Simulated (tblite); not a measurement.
Geometry relaxation, with input and output: CH8BN2OSi (part 1 of 2)

The run: geometry relaxation of CH8BN2OSi, multiplicity 2, SMILES BN[Si](N)OC. Method and program: GFN2-xTB geometry optimisation, gas phase (tblite 0.8.0).

It belongs to a series of runs on one base structure; here: H removed from Si.

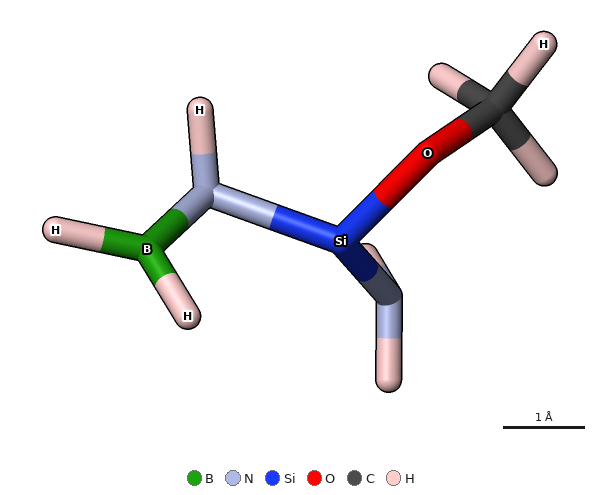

**Figure 1.** The starting structure (stick view, seen at a tilt). Bond lengths as drawn: B–H 1.18 Å, B–N 1.55 Å, C–H 1.10 to 1.12 Å, C–O 1.39 Å, H–N 1.02 to 1.05 Å, N–Si 1.77 to 1.78 Å and O–Si 1.71 Å.

The input
```
{"job": {"kind": "relax", "xc": "GFN2-xTB", "basis": "xTB"}, "charge": 0, "multiplicity": 2}
B      2.720500    -0.386500     0.003100
N      1.426500    -0.113200    -0.801200
Si     0.189800     0.236600     0.422000
N     -0.671900     1.775600     0.150800
O     -0.852400    -1.080800     0.750900
C     -2.097000    -0.832300     0.186100
H      2.775000    -0.234300     1.174800
H      3.712000    -0.685900    -0.552800
H      1.246800    -1.004200    -1.330500
H     -0.349900     2.556700     0.744100
H     -0.867700     1.991800    -0.829400
H     -1.934800    -0.572600    -0.877900
H     -2.560100     0.069900     0.664400
H     -2.737300    -1.721300     0.273600
```

The first line tells a small driver script what to run in tblite; the rest is the geometry in Å.

Hardware: 1 CPU thread, shared host.

Launched with:
```bash
OMP_NUM_THREADS=1 python <driver script> task.json out
```

The program's output
```
step      E/eV     max force
  0    -519.01419    3.524
  1    -519.33295    2.683
  2    -519.65464    3.312
  3    -519.81550    1.037
  4    -519.95753    1.001
  5    -520.03980    1.045
  6    -520.13643    0.782
  7    -520.18260    0.658
  8    -520.22699    0.626
  9    -520.26904    0.725
 10    -520.30811    0.652
 11    -520.34064    0.597
 12    -520.36959    0.687
 13    -520.40367    0.661
 14    -520.44147    0.474
 15    -520.45955    0.307
 16    -520.46966    0.241
 17    -520.47850    0.247
 18    -520.48360    0.191
 19    -520.48925    0.178
 20    -520.49439    0.173
 21    -520.49945    0.226
 22    -520.50384    0.201
 23    -520.50793    0.150
 24    -520.51202    0.181
 25    -520.51604    0.171
 26    -520.51951    0.173
 27    -520.52269    0.154
 28    -520.52630    0.183
 29    -520.53087    0.237
 30    -520.53577    0.209
 31    -520.54027    0.196
 32    -520.54438    0.165
 33    -520.54808    0.181
 34    -520.55242    0.208
 35    -520.55714    0.205
 36    -520.56124    0.188
 37    -520.56504    0.155
 38    -520.56946    0.191
 39    -520.57593    0.274
 40    -520.58800    0.301
 41    -520.59664    0.206
 42    -520.60085    0.277
 43    -520.60626    0.205
 44    -520.61093    0.202
 45    -520.61601    0.128
 46    -520.61736    0.137
 47    -520.61930    0.111
 48    -520.62182    0.179
 49    -520.62516    0.189
 50    -520.62761    0.137
 51    -520.62917    0.099
 52    -520.63058    0.087
 53    -520.63181    0.093
 54    -520.63304    0.088
 55    -520.63395    0.074
 56    -520.63476    0.070
 57    -520.63560    0.069
 58    -520.63678    0.083
 59    -520.63804    0.082
 60    -520.63896    0.064
 61    -520.63949    0.058
 62    -520.63985    0.053
 63    -520.64032    0.061
 64    -520.64118    0.071
 65    -520.64222    0.079
 66    -520.64330    0.089
 67    -520.64465    0.096
 68    -520.64656    0.108
 69    -520.64907    0.121
 70    -520.65186    0.133
 71    -520.65415    0.159
 72    -520.65721    0.190
 73    -520.66013    0.164
 74    -520.66508    0.208
 75    -520.66765    0.164
 76    -520.67181    0.137
 77    -520.67383    0.176
 78    -520.67388    0.176
 79    -520.67617    0.166
 80    -520.67664    0.131
 81    -520.67759    0.063
 82    -520.67818    0.059
 83    -520.67850    0.048
 84    -520.67871    0.033
 85    -520.67896    0.046
 86    -520.67927    0.073
 87    -520.67963    0.054
 88    -520.67996    0.059
 89    -520.68020    0.057
 90    -520.68040    0.053
 91    -520.68060    0.036
 92    -520.68082    0.029
 93    -520.68099    0.038
 94    -520.68115    0.051
 95    -520.68136    0.061
 96    -520.68174    0.068
 97    -520.68234    0.065
 98    -520.68303    0.094
 99    -520.68357    0.053
100    -520.68397    0.056
101    -520.68419    0.048
102    -520.68442    0.035
103    -520.68459    0.025
104    -520.68473    0.028
105    -520.68482    0.025
106    -520.68491    0.024
107    -520.68501    0.029
108    -520.68512    0.028
109    -520.68526    0.032
110    -520.68539    0.032
111    -520.68550    0.024
112    -520.68556    0.022
113    -520.68561    0.020
114    -520.68564    0.016
115    -520.68567    0.014
116    -520.68571    0.018
117    -520.68574    0.022
118    -520.68579    0.025
119    -520.68585    0.022
120    -520.68593    0.023
121    -520.68603    0.039
122    -520.68617    0.055
123    -520.68640    0.064
124    -520.68670    0.054
125    -520.68697    0.031
126    -520.68711    0.022
127    -520.68716    0.019
128    -520.68719    0.014
129    -520.68720    0.017
130    -520.68722    0.008
```

Trajectory as extended XYZ (Å, eV, eV/Å), 16 of the 131 frames kept, from step=0 to step=130
```
14
Properties=species:S:1:pos:R:3:forces:R:3 step=0 energy=-519.01419
B     2.7205   -0.3865    0.0031   -1.0780   0.5490  -1.2330
N     1.4265   -0.1132   -0.8012    1.4010  -2.2870   2.2860
Si    0.1898    0.2366    0.4220   -0.5080   0.2740   0.6160
N    -0.6719    1.7756    0.1508    0.5970  -0.8750   0.3250
O    -0.8524   -1.0808    0.7509    0.8320   1.3200  -0.5500
C    -2.0970   -0.8323    0.1861   -0.6400   0.4810  -0.4180
H     2.7750   -0.2343    1.1748   -0.0420   0.1660  -0.4480
H     3.7120   -0.6859   -0.5528   -0.3080  -0.1120  -0.1940
H     1.2468   -1.0042   -1.3305    0.2210   1.4570   0.0960
H    -0.3499    2.5567    0.7441   -0.3560  -0.5680  -1.0280
H    -0.8677    1.9918   -0.8294    0.1640   0.3860   0.5450
H    -1.9348   -0.5726   -0.8779   -0.5840  -0.2740   0.2300
H    -2.5601    0.0699    0.6644    0.1050  -0.8540  -0.2800
H    -2.7373   -1.7213    0.2736    0.1960   0.3380   0.0540
14
Properties=species:S:1:pos:R:3:forces:R:3 step=9 energy=-520.26904
B     2.7988   -0.4366    0.0057    0.4170   0.1780   0.2900
N     1.4905   -0.4022   -0.4436   -0.3490   0.5290   0.3520
Si    0.2065    0.2361    0.5915    0.1130   0.0600  -0.2140
N    -0.6073    1.7205    0.1483    0.1720  -0.1180  -0.0270
O    -0.8742   -0.9814    0.6356   -0.3450   0.1370  -0.2570
C    -2.1705   -0.8081    0.1267    0.1320  -0.2250   0.1050
H     2.9091   -0.0741    1.1407    0.3620  -0.1970  -0.5490
H     3.6958   -0.7456   -0.7010   -0.2080  -0.0160   0.2090
H     1.2423   -0.7081   -1.3773    0.0210  -0.0220   0.0210
H    -0.3640    2.5545    0.6633    0.0210  -0.0530  -0.1680
H    -0.8446    1.9641   -0.8138    0.1540  -0.1800   0.2600
H    -2.1321   -0.6038   -0.9463   -0.1250  -0.0380   0.0460
H    -2.6566    0.0236    0.6336   -0.1230  -0.0090  -0.0330
H    -2.6944   -1.7393    0.3145   -0.2420  -0.0440  -0.0350
14
Properties=species:S:1:pos:R:3:forces:R:3 step=17 energy=-520.47850
B     2.8766   -0.3907    0.0136    0.2070   0.0120   0.1350
N     1.5334   -0.2786   -0.3181   -0.0330   0.0400   0.1430
Si    0.1758    0.2157    0.6855   -0.0140   0.0390  -0.2290
N    -0.5342    1.7085    0.1700   -0.1480   0.0310   0.0360
O    -0.9437   -0.9624    0.5020   -0.1040  -0.0600  -0.0870
C    -2.2786   -0.8398    0.0970    0.1160  -0.0390   0.0170
H     3.2300   -0.0421    1.0795   -0.0900  -0.0250  -0.0590
H     3.6576   -0.8220   -0.7502   -0.0770   0.0420  -0.0880
H     1.2703   -0.5704   -1.2546   -0.0480  -0.0690   0.0860
H    -0.3123    2.5870    0.6035    0.1140   0.0060  -0.0410
H    -0.7817    1.8417   -0.8044    0.0560  -0.0120   0.0810
H    -2.3197   -0.6570   -0.9781   -0.0740  -0.0020  -0.0560
H    -2.7782   -0.0173    0.6093    0.0460   0.0420   0.0390
H    -2.7961   -1.7731    0.3229    0.0510  -0.0060   0.0220
14
Properties=species:S:1:pos:R:3:forces:R:3 step=26 energy=-520.51951
B     2.8935   -0.3813    0.0338    0.0710   0.0980   0.0550
N     1.5392   -0.2687   -0.2526   -0.0290  -0.0030   0.0450
Si    0.1436    0.2256    0.6906   -0.0190  -0.0300  -0.1050
N    -0.5996    1.7232    0.2031    0.1650   0.0340  -0.0380
O    -0.9341   -0.9630    0.3779   -0.0410  -0.0680  -0.0620
C    -2.2934   -0.8516    0.0783    0.0700   0.0130  -0.0130
H     3.2858   -0.0330    1.0838   -0.0370  -0.0270  -0.0560
H     3.6176   -0.7908   -0.7978   -0.0010   0.0240   0.0670
H     1.2736   -0.6035   -1.1722   -0.0900  -0.0500  -0.0110
H    -0.2098    2.5811    0.5598    0.0110   0.0370   0.0330
H    -0.7651    1.8412   -0.7929   -0.0550  -0.0400   0.0520
H    -2.4135   -0.6725   -0.9921   -0.0650  -0.0320  -0.0650
H    -2.7492   -0.0198    0.6144   -0.0180  -0.0020   0.0680
H    -2.7892   -1.7873    0.3439    0.0380   0.0460   0.0310
14
Properties=species:S:1:pos:R:3:forces:R:3 step=35 energy=-520.55714
B     2.8872   -0.3385    0.0529    0.1290  -0.0280   0.1290
N     1.5281   -0.3435   -0.2061   -0.0300   0.0890   0.0360
Si    0.1226    0.1966    0.6741    0.0010   0.0960  -0.0790
N    -0.5087    1.7460    0.2138   -0.0750  -0.0400  -0.0430
O    -0.9205   -0.9395    0.1369   -0.0610  -0.0960  -0.0330
C    -2.3059   -0.8591    0.0451    0.0780   0.0220   0.0590
H     3.2580    0.0160    1.1126   -0.0160   0.0240  -0.1680
H     3.6209   -0.7012   -0.7906    0.0510   0.0220   0.0860
H     1.2311   -0.7181   -1.0973    0.0900  -0.1130  -0.1450
H    -0.0760    2.5937    0.5355    0.0770   0.0450   0.0450
H    -0.8403    1.8697   -0.7397    0.0380  -0.0530   0.1320
H    -2.5776   -0.7033   -1.0005   -0.1110  -0.0150  -0.0300
H    -2.6750   -0.0268    0.6402   -0.1610   0.0490   0.0150
H    -2.7444   -1.7926    0.4012   -0.0090  -0.0020  -0.0040
14
Properties=species:S:1:pos:R:3:forces:R:3 step=43 energy=-520.60626
B     2.8970   -0.3061    0.0650    0.1600   0.0690   0.1080
N     1.5567   -0.4358   -0.2559   -0.1250   0.0810   0.0210
Si    0.1358    0.1533    0.5807   -0.0720  -0.0860  -0.1520
N    -0.4274    1.7575    0.2540    0.1030   0.0170   0.1490
O    -0.9673   -0.8726   -0.0681   -0.1800   0.0450  -0.0360
C    -2.3592   -0.8468    0.0280    0.1210  -0.0410   0.0710
H     3.1624    0.1575    1.1079    0.0550   0.0740  -0.0230
H     3.7324   -0.6373   -0.6926   -0.0670  -0.0540   0.0290
H     1.3353   -0.9143   -1.1196   -0.0690  -0.0110  -0.0520
H     0.0727    2.5861    0.5376    0.0150  -0.1550  -0.0060
H    -0.9292    1.9199   -0.6072   -0.0490   0.0350  -0.1020
H    -2.7988   -0.7467   -0.9670    0.0790   0.0360  -0.0420
H    -2.7103   -0.0273    0.6549    0.0430   0.0680  -0.0090
H    -2.7008   -1.7879    0.4600   -0.0150  -0.0770   0.0450
14
Properties=species:S:1:pos:R:3:forces:R:3 step=52 energy=-520.63058
B     2.8911   -0.2569    0.0828    0.0550   0.0130   0.0090
N     1.5618   -0.4538   -0.2633   -0.0440   0.0080  -0.0100
Si    0.1014    0.0958    0.5169   -0.0240   0.0310   0.0070
N    -0.3933    1.7338    0.2760    0.0410   0.0250   0.0730
O    -1.0148   -0.8449   -0.2285   -0.0230  -0.0050   0.0520
C    -2.3846   -0.8444    0.0153   -0.0300  -0.0630  -0.0170
H     3.1349    0.3051    1.0838   -0.0310   0.0200  -0.0690
H     3.7414   -0.6458   -0.6288   -0.0230  -0.0030   0.0360
H     1.3729   -0.9905   -1.1007    0.0020  -0.0230  -0.0270
H     0.2104    2.4935    0.5382    0.0340   0.0330   0.0390
H    -0.9536    1.9822   -0.5289    0.0060  -0.0390  -0.0370
H    -2.9109   -0.7785   -0.9382   -0.0130   0.0280  -0.0460
H    -2.6933   -0.0139    0.6533    0.0630   0.0030  -0.0500
H    -2.6642   -1.7822    0.4999   -0.0140  -0.0300   0.0400
14
Properties=species:S:1:pos:R:3:forces:R:3 step=61 energy=-520.63949
B     2.8719   -0.2324    0.0691    0.0220  -0.0110   0.0050
N     1.5508   -0.4519   -0.2953   -0.0030   0.0020  -0.0100
Si    0.0966    0.0816    0.5062    0.0040  -0.0070   0.0250
N    -0.3799    1.7340    0.3177    0.0050  -0.0070  -0.0070
O    -1.0184   -0.8690   -0.2301   -0.0170   0.0410   0.0320
C    -2.3893   -0.8552    0.0099   -0.0190   0.0040  -0.0180
H     3.0804    0.4021    1.0321    0.0110   0.0120  -0.0210
H     3.7393   -0.6806   -0.5804    0.0150   0.0310  -0.0170
H     1.3802   -1.0188   -1.1169   -0.0340  -0.0340   0.0320
H     0.2558    2.4727    0.5719   -0.0020  -0.0310   0.0330
H    -0.9121    1.9947   -0.5041    0.0040  -0.0010  -0.0200
H    -2.9139   -0.7958   -0.9461    0.0040  -0.0120  -0.0170
H    -2.6786   -0.0034    0.6271   -0.0120  -0.0080  -0.0120
H    -2.6837   -1.7784    0.5167    0.0240   0.0200  -0.0040
```

Cost: the GFN2-xTB geometry optimisation behind this (14 atoms in its input) took 0.65 s (wall time) on one thread of Intel Xeon Platinum 8488C, with a peak memory of 0.18 GiB. The machine was shared, so the time is rough.
